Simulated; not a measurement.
**KI: a sweep of the sphere radii**

Aim: hold KI and all else fixed and vary the sphere radii, to see how far energy and properties move.

Method: DFT, PBE, all-electron LAPW, scalar-relativistic.

2 further runs of the same task are left out: 1 that didn't finish, 1 set aside as unsound or not needed.

### 1 Starting point

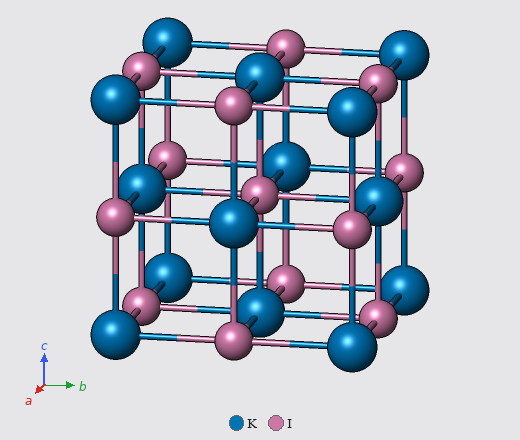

Start, viewed slightly off an axis; potassium blue, iodine pink. Atoms on the faces are drawn again on the opposite ones. The cell drawn here is the conventional one.

As a file:

```cif
data_structure
_symmetry_space_group_name_H-M 'Fm-3m'
_symmetry_Int_Tables_number 225
_cell_length_a 7.1801
_cell_length_b 7.1801
_cell_length_c 7.1801
_cell_angle_alpha 90.000
_cell_angle_beta 90.000
_cell_angle_gamma 90.000
_cell_volume 370.16
loop_
_atom_site_label
_atom_site_type_symbol
_atom_site_symmetry_multiplicity
_atom_site_Wyckoff_symbol
_atom_site_fract_x
_atom_site_fract_y
_atom_site_fract_z
_atom_site_occupancy
K1 K 4 a 0.00000 0.00000 0.00000 1
I1 I 4 b 0.50000 0.00000 0.00000 1
```

The file gives the conventional cell by its symmetry; the runs use the cell typed in the input.

The structure (rocksalt type) was typed from a prototype and relaxed by PAW; whether it is the ground state wasn't tested.

Atoms are numbered in the order of the input: K1, I2.

### 2 With all sphere radii typed as 0.939 Å

input.yaml

```yaml
crystal:
  lattice:
    - [0.0, 3.5900284935, 3.5900284935]
    - [3.5900284935, 0.0, 3.5900284935]
    - [3.5900284935, 3.5900284935, 0.0]
  atoms:
    - { symbol: K, position: [0.0, 0.0, 0.0] }
    - { symbol: I, position: [0.5, 0.5, 0.5] }
kpoints:
  mp_grid: { grid: [10, 10, 10] }
scf:
  occupations: { method: fermi_dirac, width: 0.03 }
hamiltonian:
  xc: pbe
  pseudopotentials:
    kind: all_electron
    lapw: { basis_error: 0.0005, muffin_tin_radii: { K: 0.939, I: 0.939 } }
output:
  forces: true
  stress: true
  eigenvalues: true
```

On the command line:

```
$ dft run input.yaml --threads 1 --pin off --max-ram 2048MiB --backend cpu --events-out ev --progress --plain --runs-dir out
```

The program printed:

```text
LAPW: plane waves up to 13.514 Å⁻¹, error target 5.0e-4 eV per atom; small_component_spin mean_spin; K in spheres of 0.939 Å, 17 of its electrons in bands, Dirac shells []; I in spheres of 0.939 Å, 41 of its electrons in bands, Dirac shells []
Engine: dft
Pseudopotentials: kind: all_electron
Pseudopotential: K, LAPW, valence charge 17, Koelling and Harmon's equation, gaussian nucleus
Pseudopotential: I, LAPW, valence charge 41, Koelling and Harmon's equation, gaussian nucleus
Functional definition: PBE
  parameter kappa = 0.804
  parameter beta = 0.06672455060314922
  exchange = pbe_x(kappa = kappa, mu = beta*pi^2/3)
  correlation = pbe_c(beta = beta)
Crystal: 2 atoms, lattice volume = 92.539 Å³
Basis set: ecut = 695.8280671604585 eV, 3839 PW (Γ), exchange–correlation at level 2
Bands: 35, of which v1, the nominal top of the filled ones, is band 29 counted from 1 (28 counted from 0)
Symmetry: 48 space group operations
Space group: Fm-3m (ITA 225), of the structure as read, at distance tolerance 4.5e-5 Å
k-points: 47 of 1000
Non-local potential: K, projectors of the file, none
Non-local potential: I, projectors of the file, none
Initial density: superposition of atomic densities (chi_scale 0.1, normalization cell, long waves kept (reshape's long-wave potential 0.00 eV rms))
Initial wavefunctions: plane waves of lowest kinetic energy (no species holds an atomic orbital)
Functional: x = pbe(κ = 0.804, μ = 0.2195149727645171), c = pbe(β = 0.06672455060314922)
iter 1 solved again at ethr=6.65e-4 eV; its pass at ethr=1.00e-1 eV (dr2=3.86e-1 eV) is discarded
SCF iter   1: F=—  HF=-210029.591237 eV  |F-HF|=—  |Δ(HF+E_count)|=         —  Δρ=1.13e-2  dr2=3.86e-1  ethr=6.65e-4  ⟨swp⟩=2.3  Hψ=10177  notcnv=0
preconditioner: auto → Resta (q_TF=auto, 2.524 Å⁻¹)  ε∞=2.0  [insulator: Δε(μ)=4.131 eV  Ē_g=14.255 eV  σ=0.030 eV  W_gap=1.00  n_scr=26 (ndim 8)  ℏωp=14.4 eV  f_vac=0.373  D(μ)=0.00/eV (n_scr^D=0)  ε∞_Penn≈2.0]
SCF iter   2: F=—  HF=-210029.501425 eV  |F-HF|=—  |Δ(HF+E_count)|=   8.98e-2  Δρ=5.77e-3  dr2=8.27e-2  ethr=6.65e-4  ⟨swp⟩=3.1  Hψ=5043  notcnv=0  defer=1
iter 3 solved again at ethr=7.35e-6 eV; its pass at ethr=1.43e-4 eV (dr2=4.27e-3 eV) is discarded
SCF iter   3: F=—  HF=-210029.501125 eV  |F-HF|=—  |Δ(HF+E_count)|=   3.00e-4  Δρ=1.74e-3  dr2=4.26e-3  ethr=7.35e-6  ⟨swp⟩=2.0  Hψ=8599  notcnv=0
SCF iter   4: F=—  HF=-210029.506099 eV  |F-HF|=—  |Δ(HF+E_count)|=   4.97e-3  Δρ=5.91e-4  dr2=3.82e-4  ethr=7.35e-6  ⟨swp⟩=3.0  Hψ=5120  notcnv=0
SCF iter   5: F=—  HF=-210029.506595 eV  |F-HF|=—  |Δ(HF+E_count)|=   4.96e-4  Δρ=1.04e-4  dr2=1.57e-5  ethr=6.59e-7  ⟨swp⟩=3.0  Hψ=4910  notcnv=0
SCF iter   6: F=—  HF=-210029.506657 eV  |F-HF|=—  |Δ(HF+E_count)|=   6.25e-5  Δρ=3.32e-5  dr2=1.34e-6  ethr=2.71e-8  ⟨swp⟩=3.0  Hψ=4842  notcnv=0
SCF iter   7: F=—  HF=-210029.506662 eV  |F-HF|=—  |Δ(HF+E_count)|=   5.08e-6  Δρ=1.02e-5  dr2=1.99e-7  ethr=2.30e-9  ⟨swp⟩=3.0  Hψ=4834  notcnv=0
SCF iter   8: F=-210029.506663 eV  HF=-210029.506663 eV  |F-HF|=7.01e-9  |Δ(HF+E_count)|=   8.54e-7  Δρ=1.70e-6  dr2=3.27e-9  ethr=3.44e-10  ⟨swp⟩=3.0  Hψ=4844  notcnv=0
SCF 1 converged in 8 iterations: F = -210029.506663 eV  dr2 = 3.27e-9
SCF converged after 8 iterations
Free energy (F): -210029.506663 eV
Harris-Foulkes:  -210029.506663 eV  (|F-HF|=7.01e-9)
Internal energy: -210029.506663 eV  (E = F + TS)
E sigma→0 (E₀):  -210029.506663 eV
Fermi energy:    4.712206 eV
--- Per-component energies (eV) ---
  E_band       = -14903.415184
  E_kinetic    = 221444.024859
  E_xc         = -5851.395357
  E_electrostatic = -425622.136166  (all electrons and nuclei)
  E_smearing   = -0.000000  (= −TS)
  E_closure    = 0.000000  (closes the sum)
  E_atoms      = -210023.970342  (free atoms, spherical and without spin; not in F)
  Σ components = -210029.506663   (vs F -210029.506663, Δ=0.00e0)
  Basis errors (estimates in eV, not in F): energy 1.6e-4 per atom: plane waves 1.6e-4 (9.8e-5 summed), levels above the bands 1.4e-104, relativity 8.8e-8, radial functions 7.0e-7, core shells 5.3e-7; eigenvalues (radial functions only) 2.5e-6; not estimated: angular momenta, meshes, grids; target (lapw.basis_error) 5.0e-4; muffin-tin radii K 0.939 Å, I 0.939 Å
--- Forces (eV/Å), atoms counted from 1 ---
  atom   1  K      0.00000000    -0.00000000     0.00000000
  atom   2  I     -0.00000000     0.00000000     0.00000000
  max |Σ_I F_I| component: 1.01e-29 eV/Å
--- Stress (GPa, compression-positive) ---
        0.010422       0.000000       0.000000
        0.000000       0.010422       0.000000
        0.000000       0.000000       0.010422
  P = ⅓ Tr σ = 0.0104 GPa (0.104 kbar)
--- Band table (eV; the first three rows and the last of 47) ---
  k-point 0: bands = ["-848.2134", "-848.2134", "-848.2134", "-595.0968", "-595.0968", "-595.0966", "-595.0966", "-595.0966", "-343.8076", "-270.5081", "-270.5081", "-270.5081", "-170.1750", "-117.1662", "-117.1662", "-117.1662", "-39.9625", "-39.9625", "-39.9600", "-39.9600", "-39.9600", "-25.8415", "-9.3237", "-9.3237", "-9.3237", "-7.6931", "2.7419", "2.7419", "2.7419", "6.5990", "9.2626", "9.2626", "9.2626", "9.9493", "9.9493"]
  k-point 1: bands = ["-848.2134", "-848.2134", "-848.2134", "-595.0968", "-595.0968", "-595.0966", "-595.0966", "-595.0966", "-343.8076", "-270.5081", "-270.5081", "-270.5081", "-170.1750", "-117.1662", "-117.1662", "-117.1662", "-39.9625", "-39.9625", "-39.9600", "-39.9600", "-39.9600", "-25.8413", "-9.3353", "-9.3239", "-9.3239", "-7.6713", "2.5851", "2.7110", "2.7110", "6.8401", "9.2041", "9.3666", "9.3666", "10.0540", "10.0540"]
  k-point 2: bands = ["-848.2134", "-848.2134", "-848.2134", "-595.0968", "-595.0968", "-595.0966", "-595.0966", "-595.0966", "-343.8076", "-270.5081", "-270.5081", "-270.5081", "-170.1750", "-117.1662", "-117.1662", "-117.1662", "-39.9625", "-39.9625", "-39.9600", "-39.9600", "-39.9600", "-25.8410", "-9.3644", "-9.3244", "-9.3244", "-7.6149", "2.2338", "2.6328", "2.6328", "7.3952", "9.1818", "9.6505", "9.6505", "10.3657", "10.3657"]
  k-point 46: bands = ["-848.2134", "-848.2134", "-848.2134", "-595.0968", "-595.0968", "-595.0966", "-595.0966", "-595.0966", "-343.8076", "-270.5081", "-270.5081", "-270.5081", "-170.1750", "-117.1662", "-117.1662", "-117.1662", "-39.9625", "-39.9625", "-39.9600", "-39.9600", "-39.9599", "-25.8394", "-9.3590", "-9.3525", "-9.3458", "-7.5301", "1.9871", "2.1636", "2.2164", "8.7151", "9.1582", "9.7063", "10.8029", "11.3320", "12.2181"]
```

It took 2.1 min on 1 thread, shared host.

Result: pressure 0.01 GPa; gap on the k mesh 3.86 eV.

### 3 With all sphere radii typed as 1.127 Å

Changes to input.yaml since step 2:

```diff
@@ -16,3 +16,3 @@
     kind: all_electron
-    lapw: { basis_error: 0.0005, muffin_tin_radii: { K: 0.939, I: 0.939 } }
+    lapw: { basis_error: 0.0005, muffin_tin_radii: { K: 1.127, I: 1.127 } }
 output:
```

On the command line:

```
$ dft run input.yaml --threads 1 --pin off --max-ram 2048MiB --backend cpu --events-out ev --progress --plain --runs-dir out
```

The program printed:

```text
LAPW: plane waves up to 10.958 Å⁻¹, error target 5.0e-4 eV per atom; small_component_spin mean_spin; K in spheres of 1.127 Å, 17 of its electrons in bands, Dirac shells []; I in spheres of 1.127 Å, 35 of its electrons in bands, Dirac shells []
[... 3 set-up lines as earlier in the session ...]
Pseudopotential: I, LAPW, valence charge 35, Koelling and Harmon's equation, gaussian nucleus
[... 5 set-up lines as earlier in the session ...]
Crystal: 2 atoms, lattice volume = 92.539 Å³
Basis set: ecut = 457.4999606454769 eV, 2085 PW (Γ), exchange–correlation at level 2
Bands: 32, of which v1, the nominal top of the filled ones, is band 26 counted from 1 (25 counted from 0)
[... 2 set-up lines as earlier in the session ...]
k-points: 47 of 1000
[... 5 set-up lines as earlier in the session ...]
iter 1 solved again at ethr=7.55e-4 eV; its pass at ethr=1.00e-1 eV (dr2=3.93e-1 eV) is discarded
SCF iter   1: F=—  HF=-210029.591246 eV  |F-HF|=—  |Δ(HF+E_count)|=         —  Δρ=1.12e-2  dr2=3.93e-1  ethr=7.55e-4  ⟨swp⟩=2.0  Hψ=9539  notcnv=0
preconditioner: auto → Resta (q_TF=auto, 2.478 Å⁻¹)  ε∞=2.0  [insulator: Δε(μ)=4.131 eV  Ē_g=14.255 eV  σ=0.030 eV  W_gap=1.00  n_scr=26 (ndim 8)  ℏωp=14.4 eV  f_vac=0.321  D(μ)=0.00/eV (n_scr^D=0)  ε∞_Penn≈2.0]
SCF iter   2: F=—  HF=-210029.501422 eV  |F-HF|=—  |Δ(HF+E_count)|=   8.98e-2  Δρ=5.56e-3  dr2=8.42e-2  ethr=7.55e-4  ⟨swp⟩=3.0  Hψ=4541  notcnv=0  defer=1
iter 3 solved again at ethr=9.56e-6 eV; its pass at ethr=1.62e-4 eV (dr2=4.97e-3 eV) is discarded
SCF iter   3: F=—  HF=-210029.500663 eV  |F-HF|=—  |Δ(HF+E_count)|=   7.59e-4  Δρ=1.79e-3  dr2=4.97e-3  ethr=9.56e-6  ⟨swp⟩=2.0  Hψ=7884  notcnv=0
SCF iter   4: F=—  HF=-210029.506245 eV  |F-HF|=—  |Δ(HF+E_count)|=   5.58e-3  Δρ=5.91e-4  dr2=3.81e-4  ethr=9.56e-6  ⟨swp⟩=3.0  Hψ=4705  notcnv=0
SCF iter   5: F=—  HF=-210029.506555 eV  |F-HF|=—  |Δ(HF+E_count)|=   3.10e-4  Δρ=1.19e-4  dr2=1.88e-5  ethr=7.32e-7  ⟨swp⟩=3.0  Hψ=4492  notcnv=0
SCF iter   6: F=—  HF=-210029.506646 eV  |F-HF|=—  |Δ(HF+E_count)|=   9.10e-5  Δρ=2.75e-5  dr2=9.43e-7  ethr=3.62e-8  ⟨swp⟩=3.0  Hψ=4467  notcnv=0
SCF iter   7: F=—  HF=-210029.506650 eV  |F-HF|=—  |Δ(HF+E_count)|=   3.36e-6  Δρ=1.02e-5  dr2=2.07e-7  ethr=1.81e-9  ⟨swp⟩=3.0  Hψ=4445  notcnv=0
SCF iter   8: F=-210029.506650 eV  HF=-210029.506650 eV  |F-HF|=3.48e-8  |Δ(HF+E_count)|=   8.50e-7  Δρ=2.98e-6  dr2=1.65e-8  ethr=3.97e-10  ⟨swp⟩=3.0  Hψ=4444  notcnv=0
SCF 1 converged in 8 iterations: F = -210029.506650 eV  dr2 = 1.65e-8
SCF converged after 8 iterations
Free energy (F): -210029.506650 eV
Harris-Foulkes:  -210029.506650 eV  (|F-HF|=3.48e-8)
Internal energy: -210029.506650 eV  (E = F + TS)
E sigma→0 (E₀):  -210029.506650 eV
Fermi energy:    4.712148 eV
--- Per-component energies (eV) ---
  E_band       = -9814.137218
  E_kinetic    = 221444.040509
  E_xc         = -5851.395946
  E_electrostatic = -425622.151214  (all electrons and nuclei)
  E_smearing   = -0.000000  (= −TS)
  E_closure    = 0.000000  (closes the sum)
  E_atoms      = -210023.970342  (free atoms, spherical and without spin; not in F)
  Σ components = -210029.506650   (vs F -210029.506650, Δ=0.00e0)
  Basis errors (estimates in eV, not in F): energy 1.8e-4 per atom: plane waves 1.7e-4 (9.9e-5 summed), levels above the bands 1.4e-104, relativity 1.5e-8, radial functions 1.6e-6, core shells 3.4e-8; eigenvalues (radial functions only) 8.4e-5; not estimated: angular momenta, meshes, grids; target (lapw.basis_error) 5.0e-4; muffin-tin radii K 1.127 Å, I 1.127 Å
--- Forces (eV/Å), atoms counted from 1 ---
  atom   1  K      0.00000000    -0.00000000     0.00000000
  atom   2  I     -0.00000000     0.00000000    -0.00000000
  max |Σ_I F_I| component: 5.00e-30 eV/Å
--- Stress (GPa, compression-positive) ---
        0.010693      -0.000000       0.000000
       -0.000000       0.010693       0.000000
        0.000000       0.000000       0.010693
  P = ⅓ Tr σ = 0.0107 GPa (0.107 kbar)
--- Band table (eV; the first three rows and the last of 47) ---
  k-point 0: bands = ["-595.0969", "-595.0969", "-595.0967", "-595.0967", "-595.0967", "-343.8075", "-270.5079", "-270.5079", "-270.5079", "-170.1751", "-117.1663", "-117.1663", "-117.1663", "-39.9626", "-39.9626", "-39.9601", "-39.9601", "-39.9601", "-25.8415", "-9.3237", "-9.3237", "-9.3237", "-7.6932", "2.7418", "2.7418", "2.7418", "6.5989", "9.2626", "9.2626", "9.2626", "9.9493", "9.9493"]
  k-point 1: bands = ["-595.0969", "-595.0969", "-595.0967", "-595.0967", "-595.0967", "-343.8075", "-270.5079", "-270.5079", "-270.5079", "-170.1751", "-117.1663", "-117.1663", "-117.1663", "-39.9626", "-39.9626", "-39.9601", "-39.9601", "-39.9601", "-25.8414", "-9.3353", "-9.3239", "-9.3239", "-7.6713", "2.5851", "2.7109", "2.7109", "6.8400", "9.2041", "9.3666", "9.3666", "10.0540", "10.0540"]
  k-point 2: bands = ["-595.0969", "-595.0969", "-595.0967", "-595.0967", "-595.0967", "-343.8075", "-270.5079", "-270.5079", "-270.5079", "-170.1751", "-117.1663", "-117.1663", "-117.1663", "-39.9626", "-39.9626", "-39.9601", "-39.9601", "-39.9601", "-25.8410", "-9.3644", "-9.3244", "-9.3244", "-7.6150", "2.2338", "2.6327", "2.6327", "7.3951", "9.1817", "9.6505", "9.6505", "10.3657", "10.3657"]
  k-point 46: bands = ["-595.0969", "-595.0969", "-595.0967", "-595.0967", "-595.0967", "-343.8075", "-270.5079", "-270.5079", "-270.5079", "-170.1751", "-117.1663", "-117.1663", "-117.1663", "-39.9626", "-39.9626", "-39.9601", "-39.9601", "-39.9601", "-25.8395", "-9.3591", "-9.3525", "-9.3459", "-7.5302", "1.9871", "2.1635", "2.2164", "8.7150", "9.1582", "9.7062", "10.8029", "11.3320", "12.2181"]
```

Run time: 59 s. Hardware: 1 thread, shared host.

Result: pressure 0.01 GPa; gap on the k mesh 3.86 eV.

### 4 With all sphere radii typed as 1.314 Å

Changes to input.yaml since step 3:

```diff
@@ -16,3 +16,3 @@
     kind: all_electron
-    lapw: { basis_error: 0.0005, muffin_tin_radii: { K: 1.127, I: 1.127 } }
+    lapw: { basis_error: 0.0005, muffin_tin_radii: { K: 1.314, I: 1.314 } }
 output:
```

On the command line:

```
$ dft run input.yaml --threads 1 --pin off --max-ram 2048MiB --backend cpu --events-out ev --progress --plain --runs-dir out
```

The program printed:

```text
LAPW: plane waves up to 9.048 Å⁻¹, error target 5.0e-4 eV per atom; small_component_spin mean_spin; K in spheres of 1.314 Å, 17 of its electrons in bands, Dirac shells []; I in spheres of 1.314 Å, 25 of its electrons in bands, Dirac shells []
[... 3 set-up lines as earlier in the session ...]
Pseudopotential: I, LAPW, valence charge 25, Koelling and Harmon's equation, gaussian nucleus
[... 5 set-up lines as earlier in the session ...]
Crystal: 2 atoms, lattice volume = 92.539 Å³
Basis set: ecut = 311.9173540819517 eV, 1139 PW (Γ), exchange–correlation at level 2
Bands: 26, of which v1, the nominal top of the filled ones, is band 21 counted from 1 (20 counted from 0)
[... 2 set-up lines as earlier in the session ...]
k-points: 47 of 1000
[... 5 set-up lines as earlier in the session ...]
iter 1 solved again at ethr=9.30e-4 eV; its pass at ethr=1.00e-1 eV (dr2=3.91e-1 eV) is discarded
SCF iter   1: F=—  HF=-210029.591253 eV  |F-HF|=—  |Δ(HF+E_count)|=         —  Δρ=1.11e-2  dr2=3.91e-1  ethr=9.30e-4  ⟨swp⟩=2.2  Hψ=7808  notcnv=0
preconditioner: auto → none  [insulator: Δε(μ)=4.131 eV  Ē_g=13.969 eV  σ=0.030 eV  W_gap=1.00  n_scr=14 (ndim 8)  ℏωp=14.4 eV  f_vac=0.225  D(μ)=0.00/eV (n_scr^D=0)  ε∞_Penn≈2.1]
iter 2 solved again at ethr=3.87e-5 eV; its pass at ethr=9.30e-4 eV (dr2=1.62e-2 eV) is discarded
SCF iter   2: F=—  HF=-210029.494449 eV  |F-HF|=—  |Δ(HF+E_count)|=   9.68e-2  Δρ=3.43e-3  dr2=1.62e-2  ethr=3.87e-5  ⟨swp⟩=2.0  Hψ=6671  notcnv=0
SCF iter   3: F=—  HF=-210029.502151 eV  |F-HF|=—  |Δ(HF+E_count)|=   7.70e-3  Δρ=1.58e-3  dr2=4.02e-3  ethr=3.87e-5  ⟨swp⟩=2.9  Hψ=3901  notcnv=0
SCF iter   4: F=—  HF=-210029.506373 eV  |F-HF|=—  |Δ(HF+E_count)|=   4.22e-3  Δρ=3.57e-4  dr2=1.15e-4  ethr=9.58e-6  ⟨swp⟩=3.0  Hψ=4045  notcnv=0
SCF iter   5: F=—  HF=-210029.506633 eV  |F-HF|=—  |Δ(HF+E_count)|=   2.60e-4  Δρ=4.11e-5  dr2=2.30e-6  ethr=2.73e-7  ⟨swp⟩=3.0  Hψ=3851  notcnv=0
SCF iter   6: F=—  HF=-210029.506642 eV  |F-HF|=—  |Δ(HF+E_count)|=   8.81e-6  Δρ=5.90e-6  dr2=3.77e-8  ethr=5.47e-9  ⟨swp⟩=3.0  Hψ=3904  notcnv=0
SCF iter   7: F=-210029.506642 eV  HF=-210029.506642 eV  |F-HF|=1.29e-8  |Δ(HF+E_count)|=   1.81e-7  Δρ=1.25e-6  dr2=2.00e-9  ethr=8.98e-11  ⟨swp⟩=3.0  Hψ=3901  notcnv=0
SCF 1 converged in 7 iterations: F = -210029.506642 eV  dr2 = 2.00e-9
SCF converged after 7 iterations
Free energy (F): -210029.506642 eV
Harris-Foulkes:  -210029.506642 eV  (|F-HF|=1.29e-8)
Internal energy: -210029.506642 eV  (E = F + TS)
E sigma→0 (E₀):  -210029.506642 eV
Fermi energy:    4.712231 eV
--- Per-component energies (eV) ---
  E_band       = -3863.168145
  E_kinetic    = 221444.052523
  E_xc         = -5851.396358
  E_electrostatic = -425622.162807  (all electrons and nuclei)
  E_smearing   = -0.000000  (= −TS)
  E_closure    = 0.000000  (closes the sum)
  E_atoms      = -210023.970342  (free atoms, spherical and without spin; not in F)
  Σ components = -210029.506642   (vs F -210029.506642, Δ=0.00e0)
  Basis errors (estimates in eV, not in F): energy 1.9e-4 per atom: plane waves 1.8e-4 (9.7e-5 summed), levels above the bands 1.0e-78, relativity 2.2e-8, radial functions 6.1e-6, core shells 1.2e-8; eigenvalues (radial functions only) 1.5e-4; not estimated: angular momenta, meshes, grids; target (lapw.basis_error) 5.0e-4; muffin-tin radii K 1.314 Å, I 1.314 Å
--- Forces (eV/Å), atoms counted from 1 ---
  atom   1  K     -0.00000000     0.00000000     0.00000000
  atom   2  I      0.00000000    -0.00000000     0.00000000
  max |Σ_I F_I| component: 1.51e-30 eV/Å
--- Stress (GPa, compression-positive) ---
        0.010852       0.000000       0.000000
        0.000000       0.010852       0.000000
        0.000000       0.000000       0.010852
  P = ⅓ Tr σ = 0.0109 GPa (0.109 kbar)
--- Band table (eV; the first three rows and the last of 47) ---
  k-point 0: bands = ["-343.8076", "-270.5081", "-270.5081", "-270.5081", "-170.1750", "-117.1662", "-117.1662", "-117.1662", "-39.9625", "-39.9625", "-39.9600", "-39.9600", "-39.9600", "-25.8415", "-9.3237", "-9.3237", "-9.3237", "-7.6931", "2.7419", "2.7419", "2.7419", "6.5990", "9.2626", "9.2626", "9.2626", "9.9494"]
  k-point 1: bands = ["-343.8076", "-270.5081", "-270.5081", "-270.5081", "-170.1750", "-117.1662", "-117.1662", "-117.1662", "-39.9625", "-39.9625", "-39.9600", "-39.9600", "-39.9600", "-25.8414", "-9.3353", "-9.3239", "-9.3239", "-7.6712", "2.5852", "2.7110", "2.7110", "6.8401", "9.2041", "9.3667", "9.3667", "10.0540"]
  k-point 2: bands = ["-343.8076", "-270.5081", "-270.5081", "-270.5081", "-170.1750", "-117.1662", "-117.1662", "-117.1662", "-39.9625", "-39.9625", "-39.9600", "-39.9600", "-39.9600", "-25.8410", "-9.3644", "-9.3244", "-9.3244", "-7.6149", "2.2338", "2.6328", "2.6328", "7.3952", "9.1818", "9.6505", "9.6505", "10.3658"]
  k-point 46: bands = ["-343.8076", "-270.5081", "-270.5081", "-270.5081", "-170.1750", "-117.1662", "-117.1662", "-117.1662", "-39.9625", "-39.9625", "-39.9600", "-39.9599", "-39.9599", "-25.8395", "-9.3591", "-9.3525", "-9.3459", "-7.5301", "1.9872", "2.1636", "2.2164", "8.7151", "9.1582", "9.7064", "10.8029", "11.3321"]
```

It took 26 s on 1 thread, shared host.

This run gives: pressure 0.01 GPa; gap on the k mesh 3.86 eV.

[end of part 1 of 2]
